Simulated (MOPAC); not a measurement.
# SiICl2 (SMILES Cl[Si](Cl)I) at PM6-D3H4

What is the adiabatic ionisation energy of SiICl2 at PM6-D3H4? 

The calculation is run with MOPAC 23.2.5.

21 further runs of the same task are left out: 21 set aside as unsound or not needed.

## 1. The structure to begin with

SiICl2 has 4 atoms, charge 0, and is taken as a doublet. As SMILES, `Cl[Si](Cl)I`. All atoms were displaced at random from a relaxed shape. The run starts from this shape.

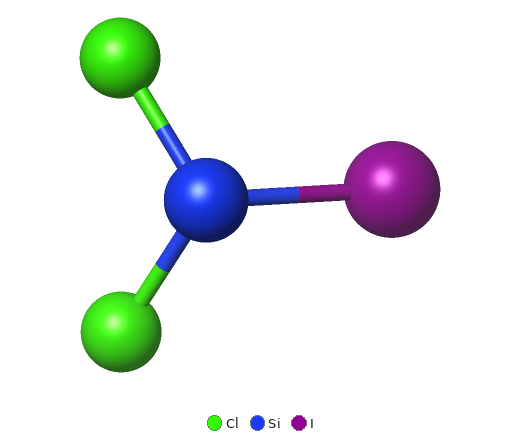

The structure, seen from a chosen angle (chlorine green, silicon blue, iodine purple).

## 2. A geometry optimisation at PM6-D3H4

File calc.mop:

```
PM6-D3H4 CYCLES=300 DISP UHF GNORM=0.02 PRECISE GRADIENTS AUX(PRECISION=6) T=10M THREADS=1
job Cl2ISi
Cl[Si](Cl)I
Cl    -0.616499    -0.332431     1.828353
Si    -0.130022    -0.507473    -0.139162
Cl     1.883463    -0.550207    -0.339190
I     -1.081621     1.350127    -1.409640
```

The run is started by

```bash
$ mopac calc.mop
```

calc.out:

```text
MOPAC v23.2.5
PM6-D3H4 CALCULATION RESULTS
[...]
 *  GNORM      - EXIT WHEN GRADIENT NORM DROPS BELOW 0.020
[...]
           Empirical Formula: Cl2 Si I  =     4 atoms
      MOLECULAR POINT GROUP   :   Cs
[...]
 CYCLE:     1 TIME:   0.023 TIME LEFT: 10.00M  GRAD.:    41.380 HEAT: -43.42515
[...]
 CYCLE:    20 TIME:   0.008 TIME LEFT: 10.00M  GRAD.:     0.008 HEAT: -53.87920
[...]
     SCF FIELD WAS ACHIEVED
[...]
                              SUM =        -53.87920 KCAL/MOL = FINAL HEAT OF FORMATION
          TOTAL ENERGY            =       -833.02986 EV
          ELECTRONIC ENERGY       =      -1789.67119 EV
          CORE-CORE REPULSION     =        956.64133 EV
          COSMO AREA              =        140.23 SQUARE ANGSTROMS
          COSMO VOLUME            =        134.15 CUBIC ANGSTROMS
          GRADIENT NORM           =          0.00823          =       0.00411 PER ATOM
          IONIZATION POTENTIAL    =          7.786640 EV
          ALPHA SOMO LUMO (EV)    =         -7.787 -1.639
          BETA  SOMO LUMO (EV)    =        -10.425 -2.102
          NO. OF ALPHA ELECTRONS  =         13
          NO. OF BETA  ELECTRONS  =         12
          MOLECULAR WEIGHT        =        225.8960         POINT GROUP:  C2v
[...]
                             CARTESIAN COORDINATES
   1   Cl       -0.638343940    -0.517174933     1.835739783
   2   Si        0.000872939     0.052338002    -0.035101888
   3   Cl        1.883934048    -0.719407873    -0.337533999
   4    I       -1.131901757     1.273848875    -1.463373435
           Empirical Formula: Cl2 Si I  =     4 atoms
      MOLECULAR POINT GROUP   :   C2v
[...]
              NET ATOMIC CHARGES AND DIPOLE CONTRIBUTIONS
  ATOM NO.   TYPE          CHARGE      No. of ELECS.   s-Pop       p-Pop       d-Pop
    1         Cl          -0.179801        7.1798     1.99384     5.18398     0.00198
    2         Si           0.410451        3.5895     1.51681     1.43738     0.63536
    3         Cl          -0.179796        7.1798     1.99384     5.18398     0.00198
    4          I          -0.050855        7.0509     1.84909     5.19933     0.00244
 DIPOLE           X         Y         Z       TOTAL
 POINT-CHG.    -0.797     0.860    -1.006     1.545
 HYBRID         0.076    -0.081     0.095     0.146
 SUM           -0.722     0.778    -0.910     1.398
[...]
                    (S**2)  =    0.758940
[...]
 * JOB ENDED NORMALLY *
[...]
```

Wall time 0.3 s (1 thread of Arm Neoverse N1, shared host).

The path in brief:

```csv
step,energy from the first frame kept (eV),largest force (eV/Å)
0,0.0000,1.4083
1,-0.1026,1.2609
2,-0.2724,0.9667
3,-0.3376,0.9126
4,-0.4205,0.6075
5,-0.4459,0.2333
6,-0.4494,0.1462
7,-0.4504,0.0845
8,-0.4517,0.0685
9,-0.4524,0.0707
10,-0.4531,0.0399
11,-0.4532,0.0188
12,-0.4533,0.0132
13,-0.4533,0.0089
14,-0.4533,0.0083
15,-0.4533,0.0127
16,-0.4533,0.0086
17,-0.4533,0.0057
18,-0.4533,0.0010
19,-0.4533,0.0003
```

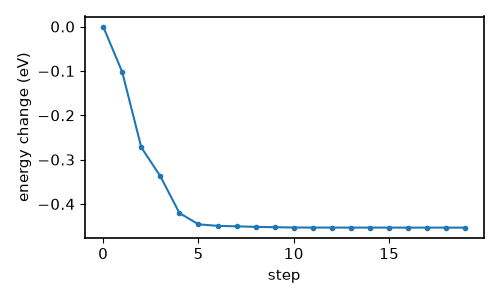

Energy along the run.

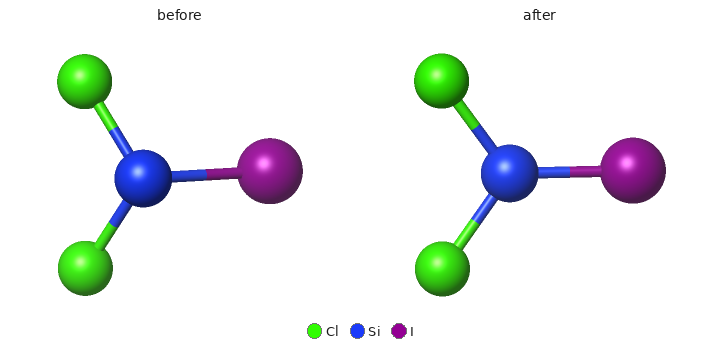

Before and after, at one scale.

After the run. Bond lengths: Cl1–Si2 2.057 Å, Si2–Cl3 2.057 Å, Si2–I4 2.194 Å. Angles: Cl1–Si2–Cl3 108.3°, Cl1–Si2–I4 125.8°, Cl3–Si2–I4 125.8°.

## 3. The singlet cation: a structure relaxation at PM6-D3H4

File input.mop:

```
PM6-D3H4 CHARGE=1 GNORM=0.05 DISP CYCLES=300 AUX(PRECISION=6) THREADS=1


Cl    -0.638344 +1    -0.517175 +1     1.835740 +1
Si     0.000873 +1     0.052338 +1    -0.035102 +1
Cl     1.883934 +1    -0.719408 +1    -0.337534 +1
I     -1.131902 +1     1.273849 +1    -1.463373 +1
```

The run is started by

```bash
$ mopac input.mop
```

input.out (excerpt; [...] marks lines left out):

```text
MOPAC v23.2.5
PM6-D3H4 CALCULATION RESULTS
[...]
 *  GNORM      - EXIT WHEN GRADIENT NORM DROPS BELOW 0.050
[...]
           Empirical Formula: Cl2 Si I  =     4 atoms
      MOLECULAR POINT GROUP   :   C2v
[...]
 CYCLE:     1 TIME:   0.016 TIME LEFT:  2.00D  GRAD.:    49.587 HEAT:  121.5868
[...]
 CYCLE:    14 TIME:   0.000 TIME LEFT:  2.00D  GRAD.:     0.047 HEAT:  118.6268
[...]
     SCF FIELD WAS ACHIEVED
[...]
                              SUM =        118.62680 KCAL/MOL = FINAL HEAT OF FORMATION
          TOTAL ENERGY            =       -825.55067 EV
          ELECTRONIC ENERGY       =      -1806.59647 EV
          CORE-CORE REPULSION     =        981.04579 EV
          COSMO AREA              =        136.98 SQUARE ANGSTROMS
          COSMO VOLUME            =        131.05 CUBIC ANGSTROMS
          GRADIENT NORM           =          0.04680          =       0.02340 PER ATOM
          IONIZATION POTENTIAL    =         15.373983 EV
          HOMO LUMO ENERGIES (EV) =        -15.374 -7.204
          NO. OF FILLED LEVELS    =         12
          MOLECULAR WEIGHT        =        225.8960         POINT GROUP:  C2v
[...]
                             CARTESIAN COORDINATES
   1   Cl       -0.646153296    -0.480094724     1.765440914
   2   Si        0.004070437     0.048859236    -0.031128482
   3   Cl        1.819155941    -0.678361469    -0.357943058
   4    I       -1.095039982     1.234191439    -1.417298295
           Empirical Formula: Cl2 Si I  =     4 atoms
      MOLECULAR POINT GROUP   :   C2v
[...]
              NET ATOMIC CHARGES AND DIPOLE CONTRIBUTIONS
  ATOM NO.   TYPE          CHARGE      No. of ELECS.   s-Pop       p-Pop       d-Pop
    1         Cl          -0.019724        7.0197     1.99403     5.02296     0.00274
    2         Si           0.854244        3.1458     1.03487     1.36589     0.74500
    3         Cl          -0.019693        7.0197     1.99403     5.02293     0.00274
    4          I           0.185172        6.8148     1.81646     4.99402     0.00435
 DIPOLE           X         Y         Z       TOTAL
 POINT-CHG.     1.000    -1.078     1.260     1.937
 HYBRID        -0.319     0.344    -0.402     0.617
 SUM            0.681    -0.735     0.858     1.319
[...]
 * JOB ENDED NORMALLY *
[...]
```

It took 0.14 s on 1 thread of Arm Neoverse N1, shared host.

Steps, from the record of the run:

```csv
step,energy from the first frame kept (eV),largest force (eV/Å)
0,0.0000,1.2703
1,-0.0849,0.7772
2,-0.1136,0.7534
3,-0.1250,0.1256
4,-0.1261,0.0877
5,-0.1282,0.0366
6,-0.1283,0.0154
7,-0.1283,0.0152
8,-0.1283,0.0148
9,-0.1284,0.0082
10,-0.1284,0.0042
11,-0.1284,0.0023
12,-0.1284,0.0016
13,-0.1284,0.0012
```

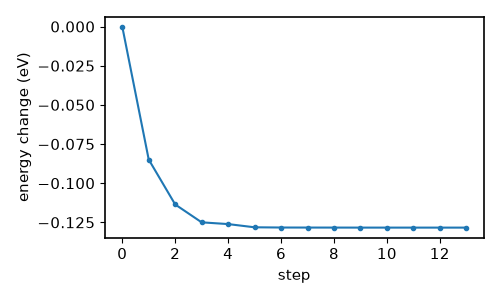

Energy along the run.

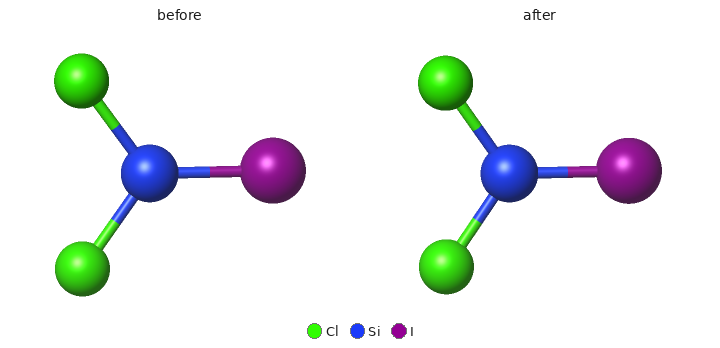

Before and after, at one scale.

After the run. Bond lengths: Cl1–Si2 1.982 Å, Si2–Cl3 1.982 Å, Si2–I4 2.129 Å. Angles: Cl1–Si2–Cl3 110.6°, Cl1–Si2–I4 124.7°, Cl3–Si2–I4 124.7°.

## 4. What came out

Level: PM6-D3H4.

```
                                                               quantity           value
                               run 1, PM6-D3H4: total energy at the end    -30.61328 Eh
                                         run 1, PM6-D3H4: dipole moment          1.40 D
                            run 1, PM6-D3H4: HOMO energy (over α and β)        -7.79 eV
                            run 1, PM6-D3H4: LUMO energy (over α and β)        -2.10 eV
                                     run 1, PM6-D3H4: dispersion energy    -0.32 kJ/mol
                                     run 1, PM6-D3H4: heat of formation  -53.9 kcal/mol
                                                  run 1, PM6-D3H4: ⟨S²⟩           0.759
                                singlet cation: total energy at the end    -30.33843 Eh
                                            singlet cation: HOMO energy       -15.37 eV
                                            singlet cation: LUMO energy        -7.20 eV
                                          singlet cation: HOMO–LUMO gap         8.17 eV
                                      singlet cation: dispersion energy    -0.19 kJ/mol
                                      singlet cation: heat of formation  118.6 kcal/mol
adiabatic ionisation energy (to the singlet cation, no zero-point term)        7.481 eV
```

What this shows: The adiabatic ionisation energy (to the singlet cation, no zero-point term) is 7.48 eV (173 kcal/mol). The optimisation (run 1, PM6-D3H4) took 19 steps and changed the energy by -0.453 eV. The optimisation (singlet cation) took 13 steps and changed the energy by -0.128 eV.
